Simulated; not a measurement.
Consider NbP3Pd2.

Input

```
crystal:
  lattice:
    - [-2.4817155225, 2.6871516169, 3.3508917652]
    - [2.4817155225, -2.6871516169, 3.3508917652]
    - [2.4817155225, 2.6871516169, -3.3508917652]
  atoms:
    - { symbol: Nb, position: [-0.0152134479, -0.0152134479, 0.0] }
    - { symbol: P, position: [0.6419440631, 0.3793406063, 0.7373965432] }
    - { symbol: P, position: [0.6419440631, 0.9045475199, 0.2626034568] }
    - { symbol: P, position: [0.1943079349, 0.6943079349, 0.5] }
    - { symbol: Pd, position: [0.6378033609, 0.3935086935, 0.2442946674] }
    - { symbol: Pd, position: [0.149214026, 0.3935086935, 0.7557053326] }
kpoints:
  mp_grid: { grid: [6, 6, 6] }
hamiltonian:
  xc: r2scan
  dispersion: rvv10
scf:
  occupations: { method: fermi_dirac, width: 0.03 }
relax:
  f_tol: 0.01
  cell: {}
  max_steps: 120
output:
  write_density: true
  write_potential: true
  elf: true
  volumetric_format: npy
```

Command:

```sh
dft run input.yaml --threads 2 --pin off --max-ram 20275MiB --backend cpu --events-out ev --progress --plain --runs-dir out
```

Below, planes, directions and counts refer to the conventional cell (a = 4.61 Å, b = 6.48 Å, c = 6.50 Å, α = 90.00°, β = 90.00°, γ = 90.00°).

The fields are those of the relaxed geometry.

Space group Imm2; a cell that goes back to a database of computed crystals (as listed there, or changed since), not necessarily the ambient phase; started from the PrCu3Pd2-44 prototype, which need not be the ambient phase.

Theory: DFT, r2SCAN+rVV10, plane waves, PAW.

Q: What will maps of the valence pseudo-density and electron localisation function show?

A: P–P (2.15 Å): the density is about 0.83 e/Å³ at the midpoint; the ELF peaks at about 0.85 between the atoms.
P–Pd (2.43 Å): the density is about 0.52 e/Å³ at the midpoint; the ELF peaks at about 0.75 in the valence shell of P, 0.8 Å from its nucleus, and is about 0.35 at the midpoint.
Nb–P (2.49 Å): the density is about 0.54 e/Å³ at the midpoint; the ELF peaks at about 0.85 in the valence shell of P, 0.8 Å from its nucleus, and is about 0.50 at the midpoint.

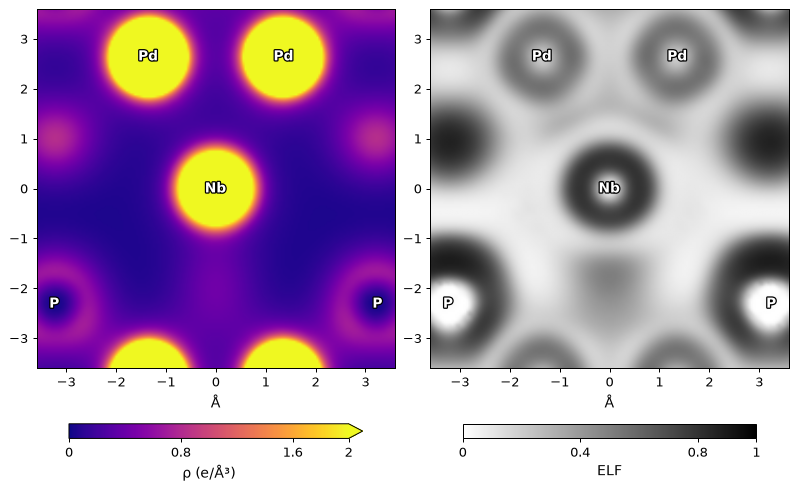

Computed valence pseudo-density and electron localisation function on the (100) plane of the conventional cell, in this order. 

Core electrons are frozen (PAW), and the valence fields are smoothed inside the atomic spheres.

The r2SCAN+rVV10 relaxation behind this (6 atoms in its input) needed 4.7 min on 2 threads of AMD EPYC 7R13 (Zen 3), with a peak memory of 1.1 GiB. The host was shared, so the time is rough. The program was a development build.
